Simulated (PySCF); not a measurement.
# [BPH4]− (SMILES [BH2-]P) at UCCSDT/STO-6G

Aim: the vertical ionisation energy of [BPH4]− at UCCSDT/STO-6G, from 2 runs. 

The calculation is run with PySCF 2.14.0.

4 further runs of the same task are left out: 4 set aside as unsound or not needed.

### 1 The system as given

[BPH4]−: 6 atoms, total charge -1, spin state doublet. As SMILES, `[BH2-]P`. Geometry: relaxed at GFN2-xTB.

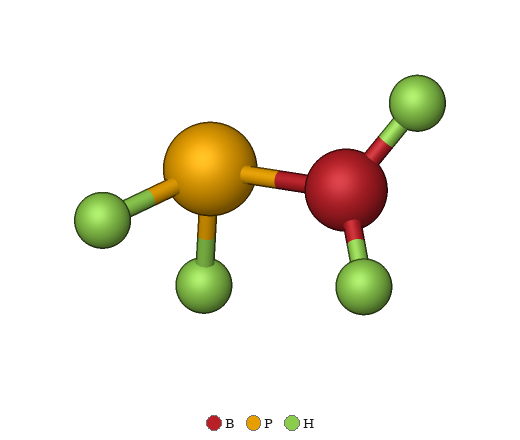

The structure, seen from a chosen angle (boron red, phosphorus amber, hydrogen green).

### 2 The energy at UCCSDT/STO-6G

Contents of input.py:

```python
# [BH2-]P
from pyscf import gto, cc

mol = gto.M(
    atom=[
    ('B', (0.058330, -0.904490, -0.063420)),
    ('P', (0.594500, 0.859390, -0.069700)),
    ('H', (-1.074820, -1.226640, 0.137320)),
    ('H', (0.887520, -1.733390, -0.266300)),
    ('H', (-0.421990, 1.553630, -0.816460)),
    ('H', (-0.043540, 1.451500, 1.078550)),
],
    basis='sto-6g',
    max_memory=1860,
    charge=-1,
    verbose=4,
    spin=1,
)

mf = mol.UHF()
mf.conv_tol = 1e-10
mf.kernel()
if not mf.converged:
    mf = mf.newton().run(mf.mo_coeff, mf.mo_occ)

mycc = cc.CCSDT(mf, frozen=6)
mycc.kernel()
energy = mycc.e_tot
print('Final energy', energy)
```

The run is started by

```
$ OMP_NUM_THREADS=1 python input.py
```

The program printed:

```text
PySCF version 2.14.0

[INPUT] num. atoms = 6
[INPUT] num. electrons = 25
[INPUT] charge = -1
[INPUT] spin (= nelec alpha-beta = 2S) = 1
[INPUT] symmetry False subgroup None
[INPUT] Mole.unit = angstrom
[INPUT] Symbol           X                Y                Z      unit          X                Y                Z       unit  Magmom
[INPUT]  1 B      0.058330000000  -0.904490000000  -0.063420000000 AA    0.110227724846  -1.709238382408  -0.119846430820 Bohr   0.0
[INPUT]  2 P      0.594500000000   0.859390000000  -0.069700000000 AA    1.123442181054   1.624011734190  -0.131713910882 Bohr   0.0
[INPUT]  3 H     -1.074820000000  -1.226640000000   0.137320000000 AA   -2.031115433205  -2.318013653436   0.259497191425 Bohr   0.0
[INPUT]  4 H      0.887520000000  -1.733390000000  -0.266300000000 AA    1.677169730074  -3.275632367060  -0.503234066972 Bohr   0.0
[INPUT]  5 H     -0.421990000000   1.553630000000  -0.816460000000 AA   -0.797445527305   2.935935198908  -1.542885791662 Bohr   0.0
[INPUT]  6 H     -0.043540000000   1.451500000000   1.078550000000 AA   -0.082278675464   2.742937469806   2.038164111650 Bohr   0.0

nuclear repulsion = 46.1808073952251
number of shells = 12
number of NR pGTOs = 108
number of NR cGTOs = 18
basis = sto-6g
ecp = {}

******** <class 'pyscf.scf.uhf.UHF'> ********
method = UHF
initial guess = minao
damping factor = 0
level_shift factor = 0
DIIS = <class 'pyscf.scf.diis.CDIIS'>
diis_start_cycle = 1
diis_space = 8
diis_damp = 0
SCF conv_tol = 1e-10
SCF conv_tol_grad = None
SCF max_cycles = 50
direct_scf = True
direct_scf_tol = 1e-13
number electrons alpha = 13  beta = 12
Set gradient conv threshold to 1e-05
init E= -366.153936840879
[... the frontier-level lines of each cycle are left out ...]

cycle= 1 E= -366.235417232446  delta_E= -0.0815  |g|= 0.205  |ddm|=    2
cycle= 2 E= -366.278327790533  delta_E= -0.0429  |g|= 0.0486  |ddm|= 0.393
cycle= 3 E= -366.282110005628  delta_E= -0.00378  |g|= 0.0217  |ddm|= 0.127
cycle= 4 E= -366.283089556756  delta_E= -0.00098  |g|= 0.00754  |ddm|= 0.0807
cycle= 5 E= -366.283208382707  delta_E= -0.000119  |g|= 0.00209  |ddm|= 0.0301
cycle= 6 E= -366.283216573979  delta_E= -8.19e-06  |g|= 0.000672  |ddm|= 0.00724
cycle= 7 E= -366.283217539622  delta_E= -9.66e-07  |g|= 0.000115  |ddm|= 0.00278
cycle= 8 E= -366.283217567316  delta_E= -2.77e-08  |g|= 4.33e-05  |ddm|= 0.000462
cycle= 9 E= -366.283217572482  delta_E= -5.17e-09  |g|= 1.68e-05  |ddm|= 0.000189
cycle= 10 E= -366.283217573418  delta_E= -9.36e-10  |g|= 6.58e-06  |ddm|= 8.87e-05
cycle= 11 E= -366.28321757356  delta_E= -1.42e-10  |g|= 1.96e-06  |ddm|= 3.94e-05
cycle= 12 E= -366.283217573569  delta_E= -9.89e-12  |g|= 3.57e-07  |ddm|= 1.08e-05
Extra cycle  E= -366.283217573569  delta_E= -5.68e-14  |g|= 1.86e-07  |ddm|= 8.6e-07
converged SCF energy = -366.283217573569  <S^2> = 0.76711741  2S+1 = 2.0170448

******** <class 'pyscf.cc.uccsdt.UCCSDT'> ********
UCCSDT nocc = (np.int64(7), np.int64(6)), nmo = (12, 12)
Allocating only the i<=j<=k part of the T3 amplitude in memory
frozen orbitals 6
max_cycle = 50
conv_tol = 1e-07
conv_tol_normt = 1e-06
diis with the T3 amplitude
diis_space = 6
diis_start_cycle = 0
diis_start_energy_diff = 1e+09
einsum_backend: numpy
_make_eris_incore_UCCSDT
blksize_o_aaa     7    blksize_v_aaa     6
blksize_o_aab     7    blksize_v_aab     6

WARN: A large `blksize_v_aaa` is being used, which may cause large memory consumption
      for storing contraction intermediates. If memory is sufficient, consider using
      `pyscf.cc.uccsdt_highm.UCCSDT` instead.

WARN: A large `blksize_v_aab` is being used, which may cause large memory consumption
      for storing contraction intermediates. If memory is sufficient, consider using
      `pyscf.cc.uccsdt_highm.UCCSDT` instead.

Approximate memory usage estimate
    T3 memory                 126 KB
    R3 memory                 126 KB
    ERIs memory               486 KB
    T1-ERIs memory            486 KB
    Intermediates memory      486 KB
    Block workspace           579 KB
Init t2, MP2 energy = -0.0653984910440871
Init E_corr(UCCSDT) = -0.0653984910441232
cycle =  1  E_corr(UCCSDT) = -0.084578973746  dE = -1.918048270185e-02  norm(d tamps) = 6.18747813e-02
cycle =  2  E_corr(UCCSDT) = -0.091583933639  dE = -7.004959892774e-03  norm(d tamps) = 2.76012339e-02
cycle =  3  E_corr(UCCSDT) = -0.096816590121  dE = -5.232656482645e-03  norm(d tamps) = 1.42171638e-02
cycle =  4  E_corr(UCCSDT) = -0.096936374430  dE = -1.197843081507e-04  norm(d tamps) = 3.94394758e-03
cycle =  5  E_corr(UCCSDT) = -0.096950818956  dE = -1.444452691837e-05  norm(d tamps) = 1.25417447e-03
cycle =  6  E_corr(UCCSDT) = -0.096973297708  dE = -2.247875133106e-05  norm(d tamps) = 6.20039002e-04
cycle =  7  E_corr(UCCSDT) = -0.096971697586  dE =  1.600121734252e-06  norm(d tamps) = 2.40765772e-04
cycle =  8  E_corr(UCCSDT) = -0.096973472485  dE = -1.774898621645e-06  norm(d tamps) = 1.09794990e-04
cycle =  9  E_corr(UCCSDT) = -0.096973189886  dE =  2.825985657706e-07  norm(d tamps) = 5.00779723e-05
cycle = 10  E_corr(UCCSDT) = -0.096973198277  dE = -8.391328243373e-09  norm(d tamps) = 1.89336779e-05
cycle = 11  E_corr(UCCSDT) = -0.096972852798  dE =  3.454796280722e-07  norm(d tamps) = 7.49589254e-06
cycle = 12  E_corr(UCCSDT) = -0.096972552757  dE =  3.000407793746e-07  norm(d tamps) = 3.65944097e-06
cycle = 13  E_corr(UCCSDT) = -0.096972366632  dE =  1.861246295976e-07  norm(d tamps) = 1.85521602e-06
cycle = 14  E_corr(UCCSDT) = -0.096972314877  dE =  5.175544275093e-08  norm(d tamps) = 8.76843740e-07
UCCSDT converged
E(UCCSDT) = -366.3801898884464   E_corr = -0.09697231487695919
E_corr(same-spin) = -0.00402954154439483
E_corr(oppo-spin) = -0.0929427733325644
Final energy -366.3801898884464
```

Wall time 2.4 s (1 thread of AMD EPYC 7R43 (Zen 3), shared host); peak memory 0.12 GiB.

### 3 Singlet neutral BPH4, same level

Contents of input.xyz:

```xyz
6

B      0.058330    -0.904490    -0.063420
P      0.594500     0.859390    -0.069700
H     -1.074820    -1.226640     0.137320
H      0.887520    -1.733390    -0.266300
H     -0.421990     1.553630    -0.816460
H     -0.043540     1.451500     1.078550
```

Contents of calc.py:

```python
from pyscf import gto, cc

molecule = gto.M(
    atom='input.xyz',
    max_memory=1860,
    spin=0,
    basis='sto-6g',
    charge=0,
    verbose=3,
)

mf = molecule.RHF()
mf.conv_tol = 1e-10
mf.kernel()
if not mf.converged:
    mf = mf.newton().run(mf.mo_coeff, mf.mo_occ)

mycc = cc.CCSDT(mf, frozen=6)
mycc.kernel()
e_tot = mycc.e_tot
print('E(%s) = %.9f' % ('CCSDT', e_tot))
```

The run is started by

```
$ OMP_NUM_THREADS=1 python calc.py
```

The program printed:

```text
converged SCF energy = -366.440768850382
_make_eris_incore_RCCSDT

WARN: A large `blksize` is being used, which may cause large memory consumption
      for storing contraction intermediates. If memory is sufficient, consider using
      `pyscf.cc.rccsdt_highm.RCCSDT` instead.

WARN: A large `blksize_oovv` is being used, which may cause large memory consumption
      for storing contraction intermediates. If memory is sufficient, consider using
      `pyscf.cc.rccsdt_highm.RCCSDT` instead.

WARN: A large `blksize_oooo` is being used, which may cause large memory consumption
      for storing contraction intermediates. If memory is sufficient, consider using
      `pyscf.cc.rccsdt_highm.RCCSDT` instead.

RCCSDT converged
E(RCCSDT) = -366.5446628157978   E_corr = -0.1038939654156632
E_corr(same-spin) = -0.00399545635598632
E_corr(oppo-spin) = -0.0998985090596768
E(CCSDT) = -366.544662816
```

Run time: 1.5 s. Hardware: 1 thread of AMD EPYC 7R43 (Zen 3), shared host; peak memory 0.12 GiB.

### 4 Summary of results

At UCCSDT/STO-6G, 6 core orbitals frozen:

| quantity | value |
| --- | --- |
| doublet [BPH4]−: total energy | -366.38019 Eh |
| doublet [BPH4]−: HOMO energy (Hartree–Fock orbitals) (highest over α and β) | 3.02 eV |
| doublet [BPH4]−: LUMO energy (Hartree–Fock orbitals) (lowest over α and β) | 17.01 eV |
| doublet [BPH4]−: correlation energy (6 core orbitals frozen) | -97.0 mEh |
| doublet [BPH4]−: ⟨S²⟩ of the reference determinant | 0.767 |
| doublet [BPH4]−: T1 diagnostic | 0.009 |
| singlet neutral BPH4: total energy | -366.54466 Eh |
| singlet neutral BPH4: dipole moment (Hartree–Fock density) | 0.75 D |
| singlet neutral BPH4: HOMO energy (Hartree–Fock orbitals) | -7.01 eV |
| singlet neutral BPH4: LUMO energy (Hartree–Fock orbitals) | 5.57 eV |
| singlet neutral BPH4: HOMO–LUMO gap (Hartree–Fock orbitals) | 12.58 eV |
| singlet neutral BPH4: correlation energy (6 core orbitals frozen) | -103.9 mEh |
| singlet neutral BPH4: T1 diagnostic | 0.008 |
| vertical detachment energy (to the singlet neutral) | -4.476 eV |

In words: The species is unbound against losing an electron at this level, by 4.48 eV (−103 kcal/mol); missing correlation or diffuse functions can give that sign where the real anion is bound. Only the singlet of the ionised species was computed; a triplet could lie lower. In a minimal basis such a difference can be off by several eV, whatever the method. Mulliken charges (doublet [BPH4]−) of the mean-field density run from -0.30 on B1 to +0.18 on P2. The HOMO (doublet [BPH4]−) lies at positive energy, 3.02 eV: the electron is unbound at this level or held by a compact basis; values depend on the basis.
